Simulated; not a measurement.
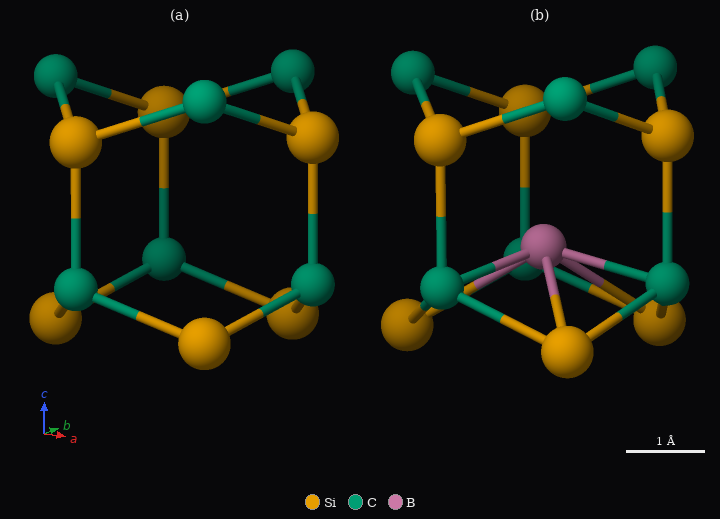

Left: perfect SiC. Right: the same region with one point defect, after relaxing the atoms in a supercell of 96 sites. A ball-and-stick model of the atoms within 3.3 Å of one point, seen slightly off an axis.

Level of theory: DFT, PBEsol, PAW, plane waves. Settings: plane-wave cutoff 420 eV; k-point mesh 1 × 1 × 1; mesh shifted by (0.25, 0.25, 0.25); collinear spin. Fermi-Dirac smearing of 0.01 eV. The axes drawn are those of the host's conventional cell.

### Which defect is it?

An extra boron atom is put between the host's atoms (an interstitial).

The charge state of the cell is 0.

### What does the relaxation do around it?

The B atom starts with 1 Si at 1.64 Å, 1 C at 1.64 Å around its place and ends with 3 C at 1.72 to 1.75 Å. Of the host's atoms, a silicon atom moves furthest from its site, by 0.16 Å. The B atom itself moves 0.72 Å from where it was put. The cell's net moment is 0.99 μB.

Timing: the run behind this (97 atoms in its input, 3 SCF iterations) needed 7 min (wall time) on 7 threads of Arm Neoverse V2. The machine was shared, so the time is rough. The program was a development build.
